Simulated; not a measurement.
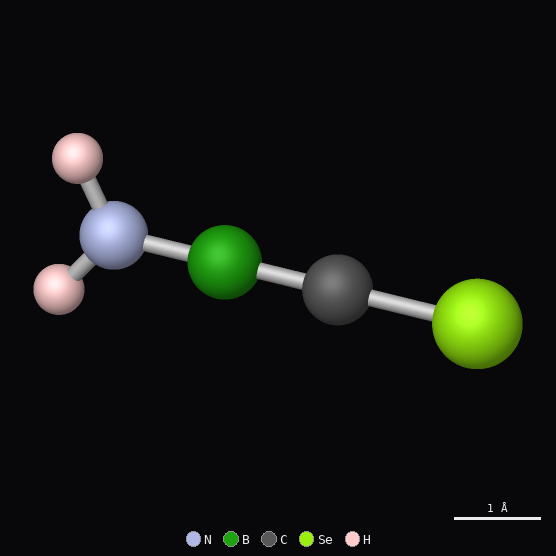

The picture comes from a calculation with the program.

Rendered structure (ball-and-stick style).

What is the molecular formula?

Answer. CH₂BNSe, 6 atoms: 1 carbon, 2 hydrogen, 1 boron, 1 nitrogen and 1 selenium.

How many bonds of each kind are drawn?

Answer. 2 N–H, 1 B–N, 1 C–B, 1 C–Se. Sticks follow a distance rule.

Timing: the run behind this (6 atoms in its input) took 13 s of wall time on 2 threads of Arm Neoverse V2. The host was shared, and the program was a development build.
